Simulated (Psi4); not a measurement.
## MoH2S2O2: single-point calculation

MoH2S2O2, SMILES [OH][Mo]([OH])(=[S])=[S], computed with MP2/def2-QZVPP, RHF, core potentials def2 (Psi4 1.11).

The geometry was optimised with PBE0/def2-TZVP.

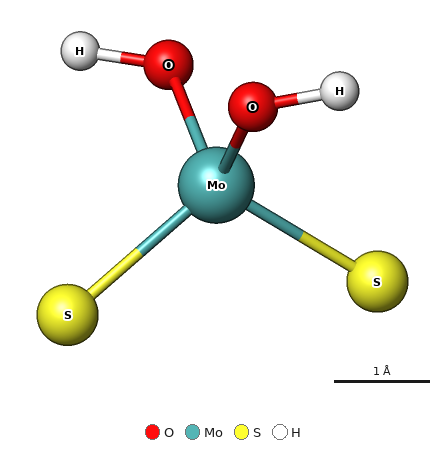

*The structure (ball-and-stick view, seen at a tilt). Sticks mark near contacts.*

Bond lengths as drawn: H–O 0.96 Å, Mo–O 1.86 Å and Mo–S 2.10 Å.

The input (run.py):
```python
import psi4

psi4.set_memory('3300 MB')
psi4.set_num_threads(2)
psi4.core.set_output_file('h2moo2s2.out', False)

with open('h2moo2s2.xyz') as f:
    atoms = ''.join(f.readlines()[2:])
m = psi4.geometry('0 1\n' + atoms + 'symmetry c1')

options = {'basis': 'def2-QZVPP', 'scf_type': 'df', 'num_frozen_docc': 12}
psi4.set_options(options)

energy_value = psi4.energy('mp2', molecule=m)
print(f'total energy {energy_value:.8f} hartree = {energy_value * 27.211386:.5f} eV')
for k, v in sorted(psi4.core.scalar_variables().items()):
    print(f'{k:45s} {v:18.10f}')
```

File h2moo2s2.xyz:
```
7
H2MoO2S2
O     -1.196705     0.842414     0.875398
Mo     0.065243     0.065133    -0.247338
O      1.154131    -1.098104     0.711361
S     -0.901527    -1.018838    -1.762985
S      1.229336     1.589048    -1.101379
H     -2.101210     0.515578     0.901344
H      2.032283    -0.826952     0.996023
```

Run on 2 threads of Intel Xeon @ 2.50GHz (Skylake/Cascade Lake), 189 GiB of memory available, shared host.

Command:
```bash
python run.py
```

Output:
```
=> Loading Basis Set <=

    Name: DEF2-QZVPP
    Role: ORBITAL
    Keyword: BASIS

    !!!  WARNING: ECP capability is in beta. Please check occupations closely.  !!!

         ---------------------------------------------------------
                                   SCF
                              RHF Reference
                        2 Threads,   3147 MiB Core
         ---------------------------------------------------------

  ==> Geometry <==

    Molecular point group: c1
    Full point group: C1

    Geometry (in Angstrom), charge = 0, multiplicity = 1:

       Center              X                  Y                   Z               Mass
    ------------   -----------------  -----------------  -----------------  -----------------
         O           -1.279000264235     0.739255467029     1.327278605793    15.994914619570
         MO          -0.017052264235    -0.038025532971     0.204542605793    97.905404820000
         O            1.071835735765    -1.201262532971     1.163241605793    15.994914619570
         S           -0.983822264235    -1.121996532971    -1.311104394207    31.972071174400
         S            1.147040735765     1.485889467029    -0.649498394207    31.972071174400
         H           -2.183505264235     0.412419467029     1.353224605793     1.007825032230
         H            1.949987735765    -0.930110532971     1.447903605793     1.007825032230

  Running in c1 symmetry.

  Rotational constants: A =      0.08152  B =      0.06190  C =      0.05375 [cm^-1]
  Rotational constants: A =   2443.91215  B =   1855.58380  C =   1611.40199 [MHz]
  Nuclear repulsion =  337.656166669109837

  Charge       = 0
  Multiplicity = 1
  Electrons    = 64
  Nalpha       = 32
  Nbeta        = 32

  ==> Algorithm <==

  SCF Algorithm Type is DF.
  DIIS enabled.
  MOM disabled.
  Fractional occupation disabled.
  Guess Type is SAD.
  Energy threshold   = 1.00e-08
  Density threshold  = 1.00e-08
  Integral threshold = 1.00e-12

  ==> Primary Basis <==

  Basis Set: DEF2-QZVPP
    Blend: DEF2-QZVPP
    Number of shells: 119
    Number of basis functions: 395
    Number of Cartesian functions: 492
    Spherical Harmonics?: true
    Max angular momentum: 4

  Core potential: DEF2-QZVPP
    Number of shells: 4
    Number of ECP primitives: 14
    Number of ECP core electrons: 28
    Max angular momentum: 3

   => Loading Basis Set <=

    Name: (DEF2-QZVPP AUX)
    Role: JKFIT
    Keyword: DF_BASIS_SCF

  ==> Integral Setup <==

  DFHelper Memory: AOs need 0.794 GiB; user supplied 2.305 GiB.
  SCF_SUBTYPE=INCORE selected. In-core MEM_DF algorithm will be used.
  Using in-core AOs.

  ==> MemDFJK: Density-Fitted J/K Matrices <==

    J tasked:                   Yes
    K tasked:                   Yes
    wK tasked:                   No
    Memory [MiB]:              2360
    Algorithm:                 Core
    Schwarz Cutoff:           1E-12
    Mask sparsity (%):       8.8114
    Fitting Condition:        1E-10

   => Auxiliary Basis Set <=

  Basis Set: (DEF2-QZVPP AUX)
    Blend: DEF2-UNIVERSAL-JKFIT
    Number of shells: 187
    Number of basis functions: 701
    Number of Cartesian functions: 920
    Spherical Harmonics?: true
    Max angular momentum: 6

  Minimum eigenvalue in the overlap matrix is 1.1972759742E-04.
  Reciprocal condition number of the overlap matrix is 1.6196308173E-05.
    Using symmetric orthogonalization.

  ==> Pre-Iterations <==

  SCF Guess: Superposition of Atomic Densities via on-the-fly atomic UHF (no occupation information).

   -------------------------
    Irrep   Nso     Nmo
   -------------------------
     A        395     395
   -------------------------
    Total     395     395
   -------------------------

  ==> Iterations <==

                           Total Energy        Delta E     RMS |[F,P]|

   @DF-RHF iter SAD: -1012.40544294903043   -1.01241e+03   0.00000e+00
   @DF-RHF iter   1: -1013.14498835386325   -7.39545e-01   2.88703e-03 DIIS/ADIIS
   @DF-RHF iter   2: -1012.06240107617316    1.08259e+00   5.30532e-03 DIIS/ADIIS
   @DF-RHF iter   3: -1013.66350890363731   -1.60111e+00   6.47680e-04 DIIS/ADIIS
   @DF-RHF iter   4: -1013.68819961617055   -2.46907e-02   2.40580e-04 DIIS/ADIIS
   @DF-RHF iter   5: -1013.69442631490028   -6.22670e-03   8.19875e-05 DIIS
   @DF-RHF iter   6: -1013.69602844058545   -1.60213e-03   3.74362e-05 DIIS
   @DF-RHF iter   7: -1013.69664538686698   -6.16946e-04   2.01329e-05 DIIS
   @DF-RHF iter   8: -1013.69679814417543   -1.52757e-04   1.05512e-05 DIIS
   @DF-RHF iter   9: -1013.69686068750434   -6.25433e-05   5.78579e-06 DIIS
   @DF-RHF iter  10: -1013.69688069151709   -2.00040e-05   3.00718e-06 DIIS
   @DF-RHF iter  11: -1013.69688659788858   -5.90637e-06   1.08523e-06 DIIS
   @DF-RHF iter  12: -1013.69688744205723   -8.44169e-07   4.18076e-07 DIIS
   @DF-RHF iter  13: -1013.69688754388289   -1.01826e-07   1.76163e-07 DIIS
   @DF-RHF iter  14: -1013.69688756292283   -1.90399e-08   1.01443e-07 DIIS
   @DF-RHF iter  15: -1013.69688756904839   -6.12556e-09   5.70476e-08 DIIS
   @DF-RHF iter  16: -1013.69688757078677   -1.73839e-09   2.73029e-08 DIIS
   @DF-RHF iter  17: -1013.69688757111294   -3.26168e-10   1.30901e-08 DIIS
   @DF-RHF iter  18: -1013.69688757121992   -1.06979e-10   5.76844e-09 DIIS
  Energy and wave function converged.

  ==> Post-Iterations <==

    Orbital Energies [Eh]
    ---------------------

    Doubly Occupied:

       1A    -91.962731     2A    -91.962723     3A    -20.600464
       4A    -20.600452     5A     -8.966377     6A     -8.966370
       7A     -6.646572     8A     -6.646565     9A     -6.646014
      10A     -6.646007    11A     -6.645716    12A     -6.645709
      13A     -3.217813    14A     -2.053842    15A     -2.052562
      16A     -2.051073    17A     -1.350296    18A     -1.342059
      19A     -0.919761    20A     -0.904629    21A     -0.726128
      22A     -0.724285    23A     -0.599805    24A     -0.592230
      25A     -0.579057    26A     -0.531514    27A     -0.485536
      28A     -0.483946    29A     -0.431892    30A     -0.415636
      31A     -0.394048    32A     -0.359117

    Virtual:

      33A     -0.002050    34A      0.015169    35A      0.035718
      36A      0.040998    37A      0.047799    38A      0.057997
      39A      0.061439    40A      0.076983    41A      0.085750
      42A      0.152578    43A      0.157460    44A      0.199009
      45A      0.211724    46A      0.213202    47A      0.233603
      48A      0.234548    49A      0.250005    50A      0.267524
      51A      0.268351    52A      0.290545    53A      0.292880
      54A      0.295437    55A      0.297218    56A      0.308946
      57A      0.332771    58A      0.338739    59A      0.411094
      60A      0.428864    61A      0.435447    62A      0.453371
      63A      0.455557    64A      0.467468    65A      0.480024
      66A      0.492079    67A      0.503893    68A      0.507955
      69A      0.529884    70A      0.532670    71A      0.553999
      72A      0.555336    73A      0.583330    74A      0.593609
      75A      0.607039    76A      0.621646    77A      0.629756
      78A      0.650471    79A      0.659815    80A      0.711389
      81A      0.719565    82A      0.726584    83A      0.767607
      84A      0.785568    85A      0.786327    86A      0.809920
      87A      0.848913    88A      0.861889    89A      0.917806
      90A      0.934842    91A      0.942631    92A      0.984818
      93A      0.988585    94A      1.018117    95A      1.025007
      96A      1.066288    97A      1.095258    98A      1.105433
      99A      1.118529   100A      1.121475   101A      1.144788
     102A      1.181192   103A      1.188325   104A      1.193518
     105A      1.206264   106A      1.215056   107A      1.222954
     108A      1.233969   109A      1.240446   110A      1.247811
     111A      1.251956   112A      1.260912   113A      1.266083
     114A      1.269830   115A      1.286642   116A      1.291089
     117A      1.293084   118A      1.325841   119A      1.375980
     120A      1.376759   121A      1.383159   122A      1.404418
     123A      1.434268   124A      1.450297   125A      1.474720
     126A      1.491563   127A      1.507614   128A      1.521672
     129A      1.533548   130A      1.557097   131A      1.559258
     132A      1.578187   133A      1.588315   134A      1.615410
     135A      1.638266   136A      1.652087   137A      1.716387
     138A      1.759569   139A      1.765731   140A      1.795508
     141A      1.811489   142A      1.845920   143A      1.860891
     144A      1.865094   145A      1.875397   146A      1.920141
     147A      1.937822   148A      1.964791   149A      1.978241
     150A      1.981312   151A      2.008540   152A      2.012860
     153A      2.079433   154A      2.088262   155A      2.139533
     156A      2.153854   157A      2.185163   158A      2.210023
     159A      2.222070   160A      2.259681   161A      2.265017
     162A      2.287230   163A      2.309155   164A      2.309388
     165A      2.336359   166A      2.364185   167A      2.373931
     168A      2.393645   169A      2.410050   170A      2.440372
     171A      2.514272   172A      2.540297   173A      2.542956
     174A      2.580059   175A      2.589910   176A      2.673105
     177A      2.769277   178A      2.781673   179A      2.794232
     180A      2.828557   181A      2.867744   182A      2.896503
     183A      2.976286   184A      2.987792   185A      3.013604
     186A      3.023128   187A      3.039899   188A      3.046340
     189A      3.087795   190A      3.137304   191A      3.147471
     192A      3.189491   193A      3.194294   194A      3.206935
     195A      3.225178   196A      3.234359   197A      3.243518
     198A      3.279771   199A      3.283855   200A      3.286037
     201A      3.286242   202A      3.295236   203A      3.315577
     204A      3.346410   205A      3.350350   206A      3.372252
     207A      3.389973   208A      3.395364   209A      3.413697
     210A      3.448489   211A      3.463288   212A      3.495071
     213A      3.521224   214A      3.538407   215A      3.542175
     216A      3.566313   217A      3.577798   218A      3.587025
     219A      3.630414   220A      3.633186   221A      3.657617
     222A      3.668280   223A      3.693796   224A      3.710649
     225A      3.732578   226A      3.747476   227A      3.772582
     228A      3.783547   229A      3.798282   230A      3.846838
     231A      3.848251   232A      3.879907   233A      3.893069
     234A      3.914731   235A      3.967395   236A      4.031740
     237A      4.038379   238A      4.041562   239A      4.055713
     240A      4.078278   241A      4.117860   242A      4.136007
     243A      4.141061   244A      4.159193   245A      4.208803
     246A      4.249048   247A      4.264322   248A      4.330175
     249A      4.346862   250A      4.458838   251A      4.469052
     252A      4.477445   253A      4.527497   254A      4.529597
     255A      4.558788   256A      4.573929   257A      4.631590
     258A      4.652824   259A      4.768639   260A      4.807934
     261A      4.815490   262A      4.841698   263A      4.894033
     264A      4.911043   265A      4.938318   266A      4.941823
     267A      4.953369   268A      4.997202   269A      5.033482
     270A      5.116100   271A      5.118491   272A      5.127724
     273A      5.185309   274A      5.413817   275A      5.477093
     276A      5.509405   277A      5.681767   278A      5.728843
     279A      5.733185   280A      5.782568   281A      5.810326
     282A      5.824650   283A      5.957772   284A      5.978576
     285A      6.045208   286A      6.124143   287A      6.151705
     288A      6.171241   289A      6.182497   290A      6.392255
     291A      6.903540   292A      6.913189   293A      6.925967
     294A      6.952586   295A      7.560293   296A      7.562399
     297A      7.581333   298A      7.611574   299A      7.638988
     300A      7.644016   301A      7.681895   302A      7.692790
     303A      7.812231   304A      7.832010   305A      8.116704
     306A      8.117851   307A      8.127060   308A      8.160904
     309A      8.192747   310A      8.228456   311A      8.315273
     312A      8.334452   313A      8.810488   314A      8.835306
     315A      8.925349   316A      9.022312   317A      9.030597
     318A      9.066579   319A      9.127339   320A      9.242169
     321A      9.261337   322A      9.271210   323A      9.286455
     324A      9.295622   325A      9.378462   326A      9.383942
     327A      9.407298   328A      9.408984   329A      9.438427
     330A      9.469324   331A      9.505667   332A      9.530562
     333A      9.559911   334A      9.606227   335A      9.634179
     336A      9.690148   337A      9.874431   338A      9.996007
     339A     10.038962   340A     10.630912   341A     10.636102
     342A     10.642131   343A     10.655415   344A     10.927844
     345A     10.935576   346A     11.315218   347A     11.318557
     348A     11.437206   349A     11.453452   350A     11.678619
     351A     11.682282   352A     11.694458   353A     11.702494
     354A     11.726976   355A     11.734446   356A     11.893399
     357A     11.972548   358A     12.323445   359A     12.357927
     360A     12.368015   361A     12.369896   362A     12.544226
     363A     12.578460   364A     12.884056   365A     12.898864
     366A     12.961547   367A     12.972471   368A     13.050767
     369A     13.076972   370A     14.409658   371A     14.413977
     372A     14.491992   373A     14.493929   374A     14.560262
     375A     14.588897   376A     17.196462   377A     17.197355
     378A     25.187878   379A     25.226078   380A     25.881542
     381A     30.002314   382A     30.004623   383A     30.010884
     384A     30.019624   385A     30.291467   386A     30.319212
     387A     49.269246   388A     49.311154   389A     85.517621
     390A     85.552081   391A     85.842222   392A    256.362672
     393A    256.423703   394A    455.093933   395A    455.153767

    Final Occupation by Irrep:
              A
    DOCC [    32 ]
    NA   [    32 ]
    NB   [    32 ]

  @DF-RHF Final Energy: -1013.69688757121992

   => Energetics <=

    Nuclear Repulsion Energy =            337.6561666691098367
    One-Electron Energy =               -2096.4042526630219072
    Two-Electron Energy =                 745.0511984226922095
    Total Energy =                      -1013.6968875712199178

Computation Completed

Properties will be evaluated at   0.000000,   0.000000,   0.000000 [a0]

Properties computed using the SCF density matrix

 Multipole Moments:

 ------------------------------------------------------------------------------------
     Multipole            Electronic (a.u.)      Nuclear  (a.u.)        Total (a.u.)
 ------------------------------------------------------------------------------------

 L = 1.  Multiply by 2.5417464519 to convert [e a0] to [Debye]
 Dipole X            :         -0.9699351            0.9107159           -0.0592193
 Dipole Y            :         -2.1622496            2.0336890           -0.1285606
 Dipole Z            :         11.6228082          -10.9240499            0.6987583
 Magnitude           :                                                    0.7129502

 ------------------------------------------------------------------------------------

	total time  =         22 seconds =       0.37 minutes

  //>>>>>>>>>>>>>>>>>>>>>>>>>>>>>>>>>>>//
  //               DFMP2               //
  //<<<<<<<<<<<<<<<<<<<<<<<<<<<<<<<<<<<//

   => Loading Basis Set <=

    Name: (DEF2-QZVPP AUX)
    Role: RIFIT
    Keyword: DF_BASIS_MP2

	 --------------------------------------------------------
	                          DF-MP2
	      2nd-Order Density-Fitted Moller-Plesset Theory
	              RMP2 Wavefunction,   2 Threads

	 --------------------------------------------------------

   => Auxiliary Basis Set <=

  Basis Set: (DEF2-QZVPP AUX)
    Blend: DEF2-QZVPP-RI
    Number of shells: 226
    Number of basis functions: 980
    Number of Cartesian functions: 1359
    Spherical Harmonics?: true
    Max angular momentum: 6

	 --------------------------------------------------------
	                 NBF =   395, NAUX =   980
	 --------------------------------------------------------
	   CLASS    FOCC     OCC    AOCC    AVIR     VIR    FVIR
	   PAIRS      12      32      20     363     363       0
	 --------------------------------------------------------

	-----------------------------------------------------------
	 ==================> DF-MP2 Energies <====================
	-----------------------------------------------------------
	 Reference Energy          =   -1013.6968875712199178 [Eh]
	 Singles Energy            =      -0.0000000000000000 [Eh]
	 Same-Spin Energy          =      -0.4456775292111032 [Eh]
	 Opposite-Spin Energy      =      -1.1327893020013402 [Eh]
	 Correlation Energy        =      -1.5784668312124435 [Eh]
	 Total Energy              =   -1015.2753544024324128 [Eh]
	-----------------------------------------------------------
	 ================> DF-SCS-MP2 Energies <==================
	-----------------------------------------------------------
	 SCS Same-Spin Scale       =       0.3333333333333333 [-]
	 SCS Opposite-Spin Scale   =       1.2000000000000000 [-]
	 SCS Same-Spin Energy      =      -0.1485591764037010 [Eh]
	 SCS Opposite-Spin Energy  =      -1.3593471624016082 [Eh]
	 SCS Correlation Energy    =      -1.5079063388053093 [Eh]
	 SCS Total Energy          =   -1015.2047939100252734 [Eh]
	-----------------------------------------------------------

	total time  =          8 seconds =       0.13 minutes
```

Standard output:
```
total energy -1015.27535440 hartree = -27627.04956 eV
CURRENT CORRELATION ENERGY                         -1.5784668312
CURRENT ENERGY                                  -1015.2753544024
CURRENT REFERENCE ENERGY                        -1013.6968875712
CUSTOM SCS-MP2 CORRELATION ENERGY                  -1.5079063388
CUSTOM SCS-MP2 TOTAL ENERGY                     -1015.2047939100
DD SOLVATION ENERGY                                 0.0000000000
HF KINETIC ENERGY                                 968.6644719164
HF POTENTIAL ENERGY                             -1982.3613594876
HF TOTAL ENERGY                                 -1013.6968875712
HF VIRIAL RATIO                                     2.0464891786
MP2 CORRELATION ENERGY                             -1.5784668312
MP2 DOUBLES ENERGY                                 -1.5784668312
MP2 OPPOSITE-SPIN CORRELATION ENERGY               -1.1327893020
MP2 SAME-SPIN CORRELATION ENERGY                   -0.4456775292
MP2 SINGLES ENERGY                                 -0.0000000000
MP2 TOTAL ENERGY                                -1015.2753544024
NUCLEAR REPULSION ENERGY                          337.6561666691
ONE-ELECTRON ENERGY                             -2096.4042526630
PCM POLARIZATION ENERGY                             0.0000000000
PE ENERGY                                           0.0000000000
SCF ITERATION ENERGY                            -1013.6968875712
SCF ITERATIONS                                     18.0000000000
SCF TOTAL ENERGY                                -1013.6968875712
SCS-MP2 CORRELATION ENERGY                         -1.5079063388
SCS-MP2 TOTAL ENERGY                            -1015.2047939100
TWO-ELECTRON ENERGY                               745.0511984227
```

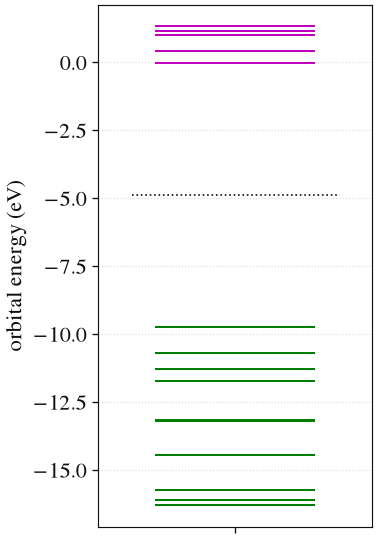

*Orbital energies near the frontier (SCF reference); the dotted line parts filled from empty levels, and levels within 0.02 eV of each other stand side by side.*

Highest filled −9.77 eV, lowest empty −0.06 eV, 9.71 eV apart.

Results in brief:

```csv
quantity,value
outcome,converged
total energy,−1015.275354 hartree
SCF energy,−1013.696888 hartree
MP2 energy,−1015.275354 hartree
correlation energy,−1.578467 hartree
basis functions,395
HOMO of the SCF reference,−9.77 eV
LUMO of the SCF reference,−0.06 eV
wall time,33 s (CPU time 69 s)
peak memory,1.6 GiB
```
